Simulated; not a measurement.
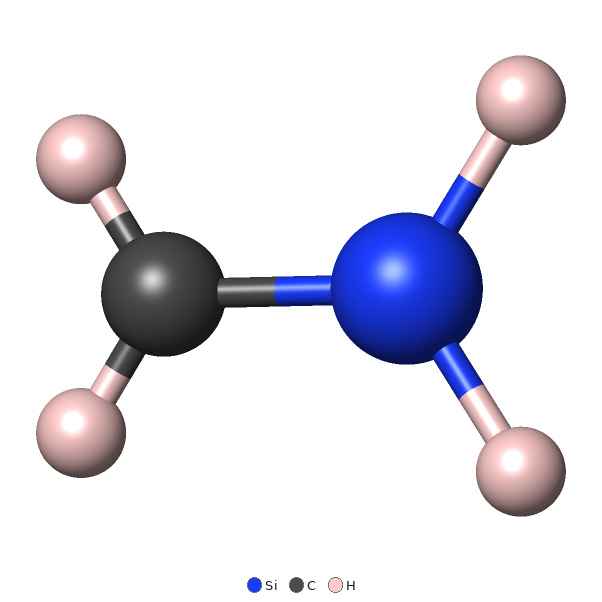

Computed geometry: PBE0-D4/def2-TZVP optimisation. Method: CCSD(T)/CBS estimate, frozen core: MP2 correlation extrapolated from def2-TZVPP and def2-QZVPP, CCSD(T) minus MP2 from the smaller set.

What does the calculation give?

The species is CH4Si.
- T1 diagnostic: 0.015
